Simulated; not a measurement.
# Simulated STM of Ir(110)-(1x2)-Gd surface alloy

What would an STM show on Ir(110)-(1x2)-Gd surface alloy at several biases?

Program: an electronic-structure code. Level of theory: plane-wave DFT, PBE-D3(BJ), built-in PAW, in the first sound run; inputs show where later runs differ. Results are calculated unless marked as measured.

## Step 1: Starting point

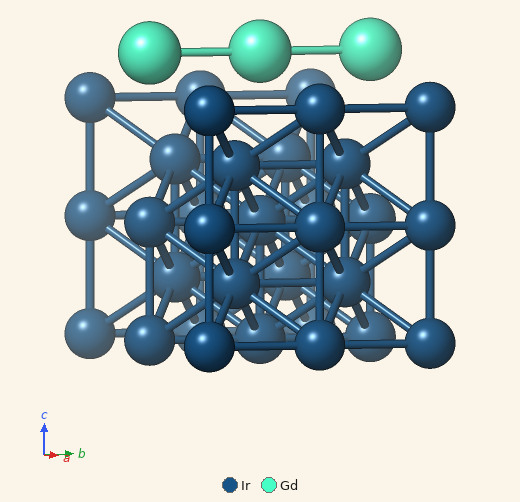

The starting structure, seen from the side, with the c axis up (iridium blue, gadolinium teal). 1×2×1 cells are drawn. Some periodic images of atoms are drawn too.

The cell holds 10 atoms: 9 Ir and 1 Gd. Its edges and angles: a = 7.680 Å, b = 2.715 Å, c = 23.611 Å, α = 90.0°, β = 90.0°, γ = 90.0°. Vacuum lies along c.

## Step 2: Relaxation

The structure is relaxed first, because levels and dipoles at a surface follow the positions of the outer atoms.

File input.yaml:

```yaml
crystal:
  lattice:
    - [7.68, 0.0, 0.0]
    - [0.0, 2.7152900398, 0.0]
    - [0.0, 0.0, 23.6105800795]
  atoms:
    - { symbol: Ir, position: [0.0, 0.0, 0.3600080969] }
    - { symbol: Ir, position: [0.5, 0.0, 0.3600080969] }
    - { symbol: Ir, position: [0.25, 0.5, 0.4175096498] }
    - { symbol: Ir, position: [0.75, 0.5, 0.4175096498] }
    - { symbol: Ir, position: [0.0, 0.0, 0.4750112027] }
    - { symbol: Ir, position: [0.5, 0.0, 0.4750112027] }
    - { symbol: Ir, position: [0.25, 0.5, 0.5325127556] }
    - { symbol: Ir, position: [0.75, 0.5, 0.5325127556] }
    - { symbol: Ir, position: [0.0, 0.0, 0.5900143085] }
    - { symbol: Gd, position: [0.5, 0.0, 0.6399919031], spin: 7.0 }
magnetization:
  spin_polarized: true
kpoints:
  mp_grid: { grid: [4, 10, 1] }
hamiltonian:
  xc: pbe
  dispersion: d3bj
scf:
  occupations: { method: fermi_dirac, width: 0.1 }
  convergence: { dr2_threshold: 1.0e-08 }
efield:
  axis: 3
  dipole_correction: true
  ramp_position: 0.97
  ramp_width: 0.06
relax:
  f_tol: 0.015
  max_steps: 90
  constraints: [{ sites: [0, 1, 2, 3] }]
output:
  write_potential: true
  write_density: true
  volumetric_format: npy
```

On the command line:

```sh
$ dft run input.yaml --threads 4 --pin off --max-ram 6144MiB --backend cpu --events-out ev --progress --plain --runs-dir out
```

Numbers of over 12 decimals in the logs are rounded to 6 here.

Log:

```text
Engine: dft, x86_64-unknown-linux-gnu
Pseudopotentials: kind: paw
Pseudopotential: Ir, paw, valence charge 17, recommended cutoff 420 eV (normal), Ir.paw
Pseudopotential: Gd, paw, valence charge 18, recommended cutoff 420 eV (normal), Gd.paw
Functional definition: PBE
  parameter kappa = 0.804
  parameter beta = 0.066725
  exchange = pbe_x(kappa = kappa, mu = beta*pi^2/3)
  correlation = pbe_c(beta = beta)
Crystal: 10 atoms, lattice volume = 492.362 Å³
Basis set: ecut = 420 eV, 9687 PW (Γ), exchange–correlation on 108×40×320 points (8 copies of the dense FFT grid, shifted against one another)
Bands: 107, of which v1, the nominal top of the filled ones, is band 86 counted from 1 (85 counted from 0)
Symmetry: 4 space group operations
k-points: 18 of 40
Non-local potential: Ir, projectors of the file, l = 0: 3, l = 1: 2, l = 2: 2, l = 3: 1
Non-local potential: Gd, projectors of the file, l = 0: 3, l = 1: 2, l = 2: 2, l = 3: 3
PAW form: soft (Blöchl's): semilocal exchange-correlation on the pseudo side does not see the compensation charge
PAW one-centre angular grid: Ir, 590 points (default); XC on 64 Gauss nodes
PAW one-centre angular grid: Gd, 590 points (default); XC on 64 Gauss nodes
Initial density: superposition of atomic densities (neutral atoms: chi_scale 0, normalization atom)
Starting moments: Σ|m| = 7 μB on 1 of 10 sites
Initial wavefunctions: pseudopotential atomic-orbital guess
Functional: x = pbe(κ = 0.804, μ = 0.219515), c = pbe(β = 0.066725)
SCF iter   1: F=—  HF=-116750.010895 eV  |F-HF|=—  |Δ(HF+E_count)|=         —  Δρ=1.51e-2 (↑1.40e-2 ↓1.51e-2)  dr2=1.58e1  dr2_m=9.57e-2  M=7.103 μB ∫|m|=7.198 μB  β_m=1.00  ethr=3.10e-3  p=-0.000 e·Å  D=-6.06e-8 V/Å  ΔV_dip=0.00 eV  dr2_dipole=3.63e-1  V_vac-E_F(+/−)=6.57/6.57 eV  ⟨swp⟩=8.9  Hψ=17504  notcnv=0  defer=8
Mixer restart at iter 1: flushing history
efield: sawtooth ramp at fractional position 0.9700 (set: `efield.ramp_position`, or a place that a band, a saddle search or an elastic batch's reference lends), width 0.0600; the density the first Hamiltonian is built on has a dipole p = -0.000 e·Å; the dipole correction subtracts the counter field D = -6.06e-8 V/Å, which shifts the + side's vacuum level by +0.00 eV against the − side's; the planar-averaged density in the ramp window peaks in size at 1.1e-6 e/Å³
preconditioner: auto → LDOS  [metal: Δε(μ)=0.008 eV  Ē_g=6.685 eV  σ=0.100 eV  W_gap=0.02  n_scr=76 (ndim 8)  ℏωp=16.5 eV  f_vac=0.586  D(μ)=14.95/eV (n_scr^D=82)]
spin=Collinear: LDOS preconditioning applied to the charge; magnetization (m = ρ↑ − ρ↓) channel mixes plain (no charge-response kernel on spin).
SCF iter   2: F=—  HF=-116748.046505 eV  |F-HF|=—  |Δ(HF+E_count)|=    1.96e0  Δρ=9.01e-3 (↑9.01e-3 ↓8.32e-3)  dr2=4.94e0  dr2_m=4.24e-3  M=7.084 μB ∫|m|=7.253 μB  β_m=0.43  ethr=3.10e-3  p=0.147 e·Å  D=5.40e-2 V/Å  ΔV_dip=-1.27 eV  dr2_dipole=1.96e-3  V_vac-E_F(+/−)=4.75/6.03 eV  ⟨swp⟩=3.1  Hψ=6372  notcnv=0  defer=59
density mixer auto → msr1: a metal under ldos (density of states about μ 2.54 of a free-electron gas's, 76 screened modes)
SCF iter   3: F=—  HF=-116747.462446 eV  |F-HF|=—  |Δ(HF+E_count)|=   5.84e-1  Δρ=4.45e-3 (↑4.41e-3 ↓4.45e-3)  dr2=2.12e0  dr2_m=2.26e-2  M=7.153 μB ∫|m|=7.371 μB  β_m=0.53  ethr=2.89e-3  p=0.288 e·Å  D=1.06e-1 V/Å  ΔV_dip=-2.50 eV  dr2_dipole=9.40e-1  V_vac-E_F(+/−)=2.98/5.48 eV  ⟨swp⟩=4.0  Hψ=6228  notcnv=0  defer=57
SCF iter   4: F=—  HF=-116747.493287 eV  |F-HF|=—  |Δ(HF+E_count)|=   3.08e-2  Δρ=2.33e-3 (↑2.17e-3 ↓2.33e-3)  dr2=2.89e-1  dr2_m=1.50e-3  M=7.197 μB ∫|m|=7.432 μB  β_m=0.68  ethr=1.24e-3  p=0.248 e·Å  D=9.11e-2 V/Å  ΔV_dip=-2.15 eV  dr2_dipole=2.83e-2  V_vac-E_F(+/−)=3.23/5.38 eV  ⟨swp⟩=2.6  Hψ=4809  notcnv=0  defer=55
SCF iter   5: F=—  HF=-116747.519576 eV  |F-HF|=—  |Δ(HF+E_count)|=   2.63e-2  Δρ=1.53e-3 (↑1.44e-3 ↓1.53e-3)  dr2=1.77e-1  dr2_m=1.35e-3  M=7.291 μB ∫|m|=7.548 μB  β_m=0.63  ethr=1.69e-4  p=0.250 e·Å  D=9.19e-2 V/Å  ΔV_dip=-2.17 eV  dr2_dipole=8.43e-2  V_vac-E_F(+/−)=3.09/5.26 eV  ⟨swp⟩=2.4  Hψ=6058  notcnv=0  defer=56
SCF iter   6: F=—  HF=-116747.531639 eV  |F-HF|=—  |Δ(HF+E_count)|=   1.21e-2  Δρ=1.30e-3 (↑1.30e-3 ↓6.71e-4)  dr2=1.69e-1  dr2_m=1.59e-3  M=7.367 μB ∫|m|=7.655 μB  β_m=0.61  ethr=1.03e-4  p=0.239 e·Å  D=8.80e-2 V/Å  ΔV_dip=-2.08 eV  dr2_dipole=7.75e-2  V_vac-E_F(+/−)=3.07/5.14 eV  ⟨swp⟩=2.3  Hψ=6412  notcnv=0  defer=54
SCF iter   7: F=—  HF=-116747.536098 eV  |F-HF|=—  |Δ(HF+E_count)|=   4.46e-3  Δρ=7.98e-4 (↑7.98e-4 ↓4.19e-4)  dr2=5.41e-2  dr2_m=8.85e-4  M=7.445 μB ∫|m|=7.762 μB  β_m=0.67  ethr=9.88e-5  p=0.218 e·Å  D=8.01e-2 V/Å  ΔV_dip=-1.89 eV  dr2_dipole=2.20e-2  V_vac-E_F(+/−)=3.19/5.08 eV  ⟨swp⟩=1.7  Hψ=4349  notcnv=0  defer=52
SCF iter   8: F=—  HF=-116747.535733 eV  |F-HF|=—  |Δ(HF+E_count)|=   3.65e-4  Δρ=2.89e-4 (↑2.21e-4 ↓2.89e-4)  dr2=3.70e-3  dr2_m=8.92e-5  M=7.490 μB ∫|m|=7.846 μB  β_m=0.70  ethr=3.16e-5  p=0.192 e·Å  D=7.07e-2 V/Å  ΔV_dip=-1.67 eV  dr2_dipole=1.32e-3  V_vac-E_F(+/−)=3.38/5.05 eV  ⟨swp⟩=2.3  Hψ=5734  notcnv=0  defer=52
SCF iter   9: F=—  HF=-116747.536297 eV  |F-HF|=—  |Δ(HF+E_count)|=   5.65e-4  Δρ=1.37e-4 (↑1.17e-4 ↓1.37e-4)  dr2=6.02e-4  dr2_m=2.78e-5  M=7.477 μB ∫|m|=7.831 μB  β_m=0.66  ethr=2.16e-6  p=0.198 e·Å  D=7.28e-2 V/Å  ΔV_dip=-1.72 eV  dr2_dipole=9.65e-5  V_vac-E_F(+/−)=3.34/5.06 eV  ⟨swp⟩=2.2  Hψ=5822  notcnv=0  defer=52
SCF iter  10: F=—  HF=-116747.536388 eV  |F-HF|=—  |Δ(HF+E_count)|=   9.09e-5  Δρ=1.16e-4 (↑1.16e-4 ↓5.85e-5)  dr2=8.69e-4  dr2_m=2.05e-5  M=7.474 μB ∫|m|=7.829 μB  β_m=0.61  ethr=3.52e-7  p=0.202 e·Å  D=7.42e-2 V/Å  ΔV_dip=-1.75 eV  dr2_dipole=3.44e-4  V_vac-E_F(+/−)=3.32/5.07 eV  ⟨swp⟩=2.2  Hψ=5878  notcnv=0  defer=52
SCF iter  11: F=—  HF=-116747.536493 eV  |F-HF|=—  |Δ(HF+E_count)|=   1.05e-4  Δρ=8.62e-5 (↑8.62e-5 ↓4.23e-5)  dr2=5.29e-4  dr2_m=1.16e-5  M=7.481 μB ∫|m|=7.840 μB  β_m=0.58  ethr=3.52e-7  p=0.201 e·Å  D=7.39e-2 V/Å  ΔV_dip=-1.75 eV  dr2_dipole=2.32e-4  V_vac-E_F(+/−)=3.32/5.07 eV  ⟨swp⟩=1.9  Hψ=4608  notcnv=0  defer=52
SCF iter  12: F=—  HF=-116747.536529 eV  |F-HF|=—  |Δ(HF+E_count)|=   3.66e-5  Δρ=3.08e-5 (↑2.63e-5 ↓3.08e-5)  dr2=7.22e-5  dr2_m=1.74e-6  M=7.489 μB ∫|m|=7.854 μB  β_m=0.66  ethr=3.09e-7  p=0.200 e·Å  D=7.34e-2 V/Å  ΔV_dip=-1.73 eV  dr2_dipole=3.07e-5  V_vac-E_F(+/−)=3.34/5.07 eV  ⟨swp⟩=2.0  Hψ=5157  notcnv=0  defer=52
[...]
SCF iter   6: F=—  HF=-116749.262952 eV  |F-HF|=—  |Δ(HF+E_count)|=   4.36e-6  Δρ=1.19e-5 (↑8.55e-6 ↓1.19e-5)  dr2=1.05e-6  dr2_m=2.94e-7  M=6.889 μB ∫|m|=7.548 μB  β_m=0.69  ethr=1.48e-8  p=0.226 e·Å  D=8.30e-2 V/Å  ΔV_dip=-1.96 eV  dr2_dipole=6.43e-8  V_vac-E_F(+/−)=3.00/4.96 eV  ⟨swp⟩=2.0  Hψ=5619  notcnv=0  defer=63
SCF iter   7: F=—  HF=-116749.262955 eV  |F-HF|=—  |Δ(HF+E_count)|=   3.45e-6  Δρ=8.71e-6 (↑8.71e-6 ↓7.30e-6)  dr2=2.24e-6  dr2_m=2.02e-7  M=6.888 μB ∫|m|=7.549 μB  β_m=0.69  ethr=6.12e-10  p=0.226 e·Å  D=8.30e-2 V/Å  ΔV_dip=-1.96 eV  dr2_dipole=4.80e-7  V_vac-E_F(+/−)=3.00/4.96 eV  ⟨swp⟩=3.1  Hψ=7557  notcnv=0  defer=63
SCF iter   8: F=—  HF=-116749.262956 eV  |F-HF|=—  |Δ(HF+E_count)|=   2.52e-7  Δρ=5.70e-6 (↑5.56e-6 ↓5.70e-6)  dr2=3.79e-7  dr2_m=1.16e-7  M=6.887 μB ∫|m|=7.549 μB  β_m=0.67  ethr=6.12e-10  p=0.226 e·Å  D=8.30e-2 V/Å  ΔV_dip=-1.96 eV  dr2_dipole=4.48e-9  V_vac-E_F(+/−)=3.00/4.96 eV  ⟨swp⟩=2.0  Hψ=5787  notcnv=0  defer=63
SCF iter   9: F=—  HF=-116749.262956 eV  |F-HF|=—  |Δ(HF+E_count)|=   1.13e-7  Δρ=4.72e-6 (↑4.72e-6 ↓3.74e-6)  dr2=7.29e-7  dr2_m=4.91e-8  M=6.886 μB ∫|m|=7.550 μB  β_m=0.61  ethr=2.21e-10  p=0.226 e·Å  D=8.30e-2 V/Å  ΔV_dip=-1.96 eV  dr2_dipole=1.54e-7  V_vac-E_F(+/−)=3.00/4.96 eV  ⟨swp⟩=2.8  Hψ=7246  notcnv=0  defer=63
SCF iter  10: F=—  HF=-116749.262956 eV  |F-HF|=—  |Δ(HF+E_count)|=   1.01e-7  Δρ=3.21e-6 (↑3.21e-6 ↓2.76e-6)  dr2=1.10e-7  dr2_m=3.52e-8  M=6.885 μB ∫|m|=7.551 μB  β_m=0.76  ethr=2.21e-10  p=0.226 e·Å  D=8.30e-2 V/Å  ΔV_dip=-1.96 eV  dr2_dipole=2.51e-8  V_vac-E_F(+/−)=3.00/4.96 eV  ⟨swp⟩=2.0  Hψ=5525  notcnv=0  defer=63
SCF iter  11: F=—  HF=-116749.262956 eV  |F-HF|=—  |Δ(HF+E_count)|=   1.28e-7  Δρ=2.35e-6 (↑2.35e-6 ↓2.26e-6)  dr2=2.03e-8  dr2_m=2.14e-8  M=6.885 μB ∫|m|=7.551 μB  β_m=0.88  ethr=6.46e-11  p=0.226 e·Å  D=8.30e-2 V/Å  ΔV_dip=-1.96 eV  dr2_dipole=6.10e-10  V_vac-E_F(+/−)=3.00/4.96 eV  ⟨swp⟩=2.2  Hψ=6148  notcnv=0  defer=63
SCF iter  12: F=—  HF=-116749.262956 eV  |F-HF|=—  |Δ(HF+E_count)|=   7.74e-8  Δρ=1.37e-6 (↑1.37e-6 ↓1.17e-6)  dr2=3.51e-8  dr2_m=3.54e-9  M=6.884 μB ∫|m|=7.553 μB  β_m=0.76  ethr=1.19e-11  p=0.226 e·Å  D=8.30e-2 V/Å  ΔV_dip=-1.96 eV  dr2_dipole=2.07e-9  V_vac-E_F(+/−)=3.00/4.96 eV  ⟨swp⟩=3.4  Hψ=9501  notcnv=0  defer=63
SCF iter  13: F=—  HF=-116749.262956 eV  |F-HF|=—  |Δ(HF+E_count)|=   1.88e-8  Δρ=4.25e-7 (↑4.25e-7 ↓3.42e-7)  dr2=5.92e-9  dr2_m=3.26e-10  M=6.883 μB ∫|m|=7.553 μB  β_m=0.75  ethr=1.19e-11  p=0.226 e·Å  D=8.30e-2 V/Å  ΔV_dip=-1.96 eV  dr2_dipole=1.12e-10  V_vac-E_F(+/−)=3.00/4.96 eV  ⟨swp⟩=3.2  Hψ=8158  notcnv=0  defer=63
SCF iter  14: F=-116749.262956 eV  HF=-116749.262956 eV  |F-HF|=2.36e-9  |Δ(HF+E_count)|=   5.68e-9  Δρ=1.80e-7 (↑1.71e-7 ↓1.80e-7)  dr2=7.68e-10  dr2_m=5.69e-11  M=6.883 μB ∫|m|=7.553 μB  ethr=3.46e-12  p=0.226 e·Å  D=8.30e-2 V/Å  ΔV_dip=-1.96 eV  dr2_dipole=9.79e-11  V_vac-E_F(+/−)=3.00/4.96 eV  ⟨swp⟩=7.1  Hψ=25455  notcnv=0
SCF 7 converged in 14 iterations: F = -116749.262956 eV  dr2 = 7.68e-10
relax step   7: F+E_penalty+E_count = -116749.26295596 eV  Δ(F+E_penalty+E_count) = -1.232e-3 eV  max|allowed force component| = 1.421e-2 eV/Å  Δτ_max = 0.0131 Å  (14 SCF iters, accepted)
NSCF: frozen V_eff on 18 k-points
the band table was solved once a step of the walk had ended and its energy, with any forces and stress, was formed, with the checks that follow a solve (18324 applications of the Hamiltonian). They found nothing against the state; the energy, forces and stress were not computed again (output.eigenvalues in the input reference)
WARN: The output density's exchange-correlation potential varies sharply where the density is thin. Do not read a vacuum level from v_tot or v_xc, or from such a field of the output density. On a cell that repeats whose density bears no net charge and no dipole along the vacuum's axis use v_es (v_loc + v_h of the components); under efield.dipole_correction with no amplitude use v_es + v_field, which holds any externa [...]
SCF converged after 14 iterations
Magnetization: 6.8829 μB (88.9414 up, 82.0586 down)
Absolute magnetization: 7.5536 μB (∫|ρ↑−ρ↓|, with the PAW one-centre terms)
Spin contamination: 0.8069 ħ² per cell (⟨S²⟩ above its minimum at these occupations)
Per-site moments (μB) at R_I (Å): [(-0.00442363, 1.070047), (-0.061442, 1.120057), (-0.012719, 1.095908), (-0.012719, 1.095908), (-0.024176, 1.070047), (-0.048725, 1.120057), (-0.042396, 1.080447), (-0.042396, 1.080447), (-0.035623, 1.080447), (6.950364, 1.120057)]
Free energy (F): -116749.262956 eV
Harris-Foulkes:  -116749.262956 eV  (|F-HF|=2.36e-9)
Internal energy: -116748.838298 eV  (E = F + TS)
E sigma→0 (E₀):  -116749.050627 eV
Entropy (-TS):   -0.424658 eV (-42.466 meV/atom)
Fermi energy:    4.719004 eV
Dipole field:    D = 0.083004 V/Å  (p = 0.225851 e·Å, saw-weighted, corrected)
Work function:   Φ+ = 3.0024 eV   Φ− = 4.9622 eV
Levels:          The Fermi level and band energies are counted from a zero that moves with the ramp; work functions are not
--- Per-component energies (eV) ---
  E_band       = -4046.739150
  E_kinetic    = 6004.621079
  E_local      = -261832.000489  (includes V_loc(G=0)·N_el)
  E_nonlocal   = 951.112863
  E_hartree    = 127979.935354
  E_xc         = -2637.961265
  E_vxc        = -2944.075220  (∫ρ·V_xc dr)
  E_paw        = -89462.368068  (= ΣΔE_a)
  E_vpaw       = -2194.190899  (= ΣTr[D̂ρ^β])
  E_aug_tail   = 0.000531  (compensation charges beyond the density's cutoff)
  E_efield     = 0.009373  (sawtooth field / dipole correction)
  E_vefield    = 7.922872  (∫n·V_field dr)
  E_ewald      = 102252.687035
  E_disp       = -4.874712  (pairwise vdW)
  E_smearing   = -0.424658  (= −TS)
  E_closure    = -0.000000  (closes the sum)
  Σ components = -116749.262956   (vs F -116749.262956, Δ=0.00e0)
--- Forces (eV/Å), atoms counted from 1 ---
  atom   1  Ir     0.00000000     0.00000000     0.80601987
  atom   2  Ir     0.00000000     0.00000000     1.17264186
  atom   3  Ir     0.30754767    -0.00000000    -1.00180879
  atom   4  Ir    -0.30754767    -0.00000000    -1.00180879
  atom   5  Ir     0.00000000    -0.00000000    -0.00498973
  atom   6  Ir     0.00000000     0.00000000     0.01421486
  atom   7  Ir    -0.00422062     0.00000000    -0.00009779
  atom   8  Ir     0.00422062    -0.00000000    -0.00009779
  atom   9  Ir     0.00000000     0.00000000     0.01119496
  atom  10  Gd     0.00000000     0.00000000     0.00471970
  max |Σ_I F_I| component: 1.16e-5 eV/Å
--- Band table (eV; the first three rows and the last of 36) ---
  k-point 0 ↑: bands = [... 82 lower, 3.5528, 3.7187, 3.8657, 3.8721, 4.0341, 4.2428, 4.5033, 4.5722, ... 17 higher]
  k-point 1 ↑: bands = [... 82 lower, 3.6634, 3.7667, 3.7729, 3.8004, 4.0832, 4.0850, 4.4168, 4.4967, ... 17 higher]
  k-point 2 ↑: bands = [... 82 lower, 3.4381, 3.6566, 3.6727, 4.0074, 4.0334, 4.1757, 4.2747, 4.3832, ... 17 higher]
  k-point 17 ↓: bands = [... 82 lower, 5.5808, 5.6262, 5.7581, 5.7631, 5.8625, 5.8885, 5.9424, 5.9830, ... 17 higher]
--- Relaxed structure (7 steps of the walk, 7 accepted, 0 SCFs on fresh bases) ---
  F+E_penalty+E_count = -116749.26295596 eV   max|allowed force component| = 1.421e-2 eV/Å
  atoms:
    - { symbol: Ir, position: [0.0, 0.0, 0.360008] }
    - { symbol: Ir, position: [0.5, 0.0, 0.360008] }
    - { symbol: Ir, position: [0.25, 0.500000, 0.417510] }
    - { symbol: Ir, position: [0.75, 0.500000, 0.417510] }
    - { symbol: Ir, position: [0.0, -2.4785314198202685e-18, 0.469876] }
    - { symbol: Ir, position: [0.5, 2.554478440920158e-19, 0.475540] }
    - { symbol: Ir, position: [0.248212, 0.500000, 0.534476] }
    - { symbol: Ir, position: [0.751788, 0.500000, 0.534476] }
    - { symbol: Ir, position: [0.0, -2.7612024273392823e-18, 0.584294] }
    - { symbol: Gd, position: [0.5, -1.7857324492612927e-17, 0.602997] }
```

Run time: 9.1 min. Hardware: 4 threads of Intel Xeon Platinum 8488C (Sapphire Rapids), shared host; peak memory 2.2 GiB.

The steps of the relaxation:

```tsv
step	energy less that of the first step (eV)	largest force component (eV/Å)
1	0.0000	2.4178
2	-0.6632	2.4128
3	-1.1636	2.0463
4	-1.5219	1.2374
5	-1.6903	0.5536
6	-1.7252	0.1172
7	-1.7264	0.0142
```

The run keeps the 4 symmetry operations that it works with, so distortions that break them were not tested.

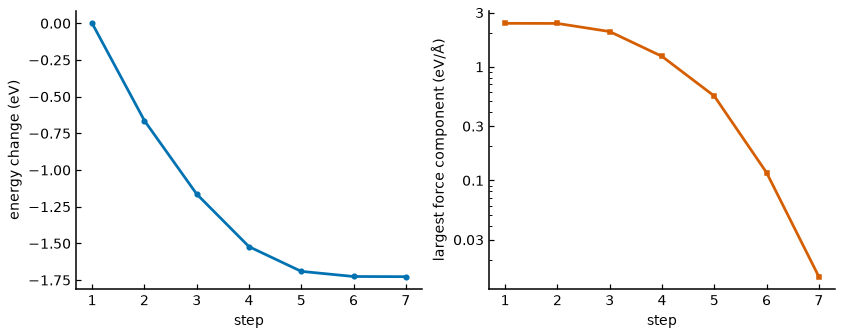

Energy and largest force along the relaxation.

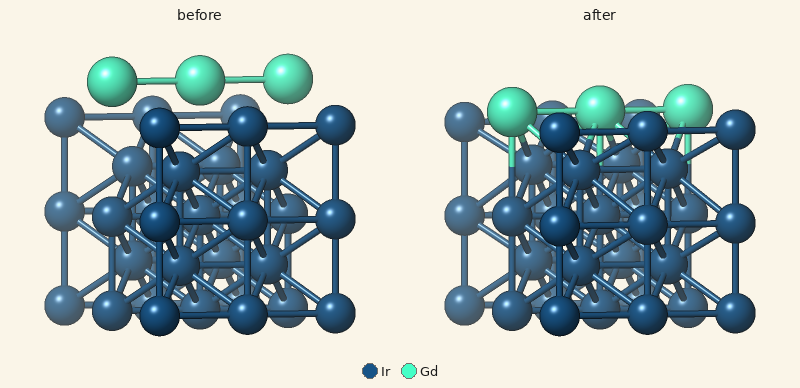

Before and after, at one scale.

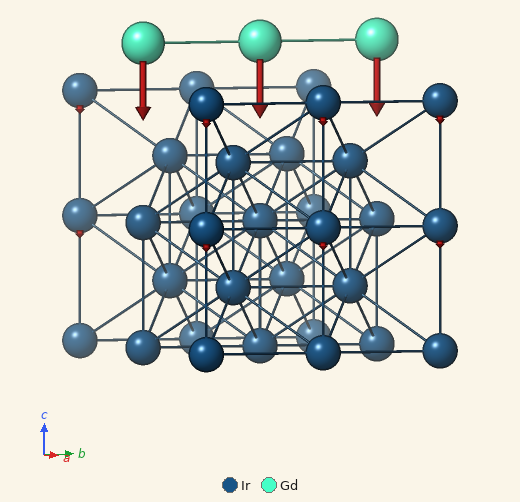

Displacements in the relaxation, exaggerated; the longest in the cell stands for 0.87 Å. 1×2×1 cells are drawn. Some periodic images of atoms are drawn too.

The atoms that moved most (Å):

```tsv
atom	dx	dy	dz	length
Gd10	0.000	0.000	-0.873	0.873
Ir9	0.000	0.000	-0.135	0.135
Ir5	0.000	0.000	-0.121	0.121
Ir7	-0.014	0.000	0.046	0.048
Ir8	0.014	0.000	0.046	0.048
Ir6	0.000	0.000	0.012	0.012
```

This step gave:

- energy at zero smearing: -116749.0506 eV
- total moment: 6.883 μB
- work function, upper face: 3.002 eV
- work function, lower face: 4.962 eV
- dipole along the normal: 0.2259 e·Å
- step between the vacuum levels: -1.960 eV

Site moment by atom:

```tsv
atom	site moment (μB)
Ir1	0.00
Ir2	-0.06
Ir3	-0.01
Ir4	-0.01
Ir5	-0.02
Ir6	-0.05
Ir7	-0.04
Ir8	-0.04
Ir9	-0.04
Gd10	6.95
```

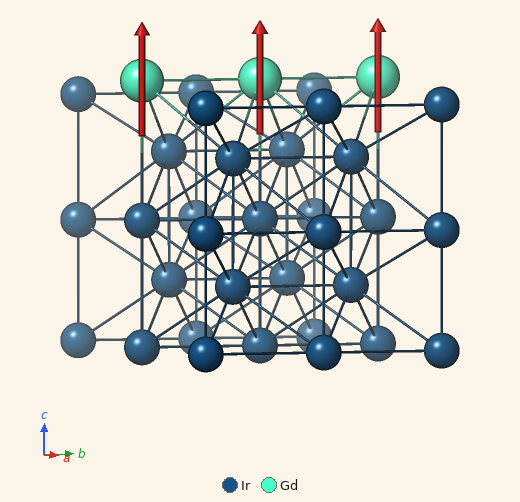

Site moment as arrows, the longest 6.95 μB. Up and down stand for the sign. Arrows give size and sign along the axis of quantisation, drawn up and down the page. 1×2×1 cells are drawn. Some periodic images of atoms are drawn too.

The relaxation took 7 steps and lowered the energy by 1.7 eV; the largest force on the free atoms ends at 0.014 eV/Å.

The work function of the upper face is 3.00 eV.

(Continued in part 2 of 3.)

[Logs are printed without paths, hosts, clocks, repeated set-up lines and the standing remarks that a program may print on its own settings, such as how far it seeks lower states.]

[Hosts, paths, dates, database ids (printed as entryN), source tags and the programs' standing remarks are cut or masked in the printed files.]
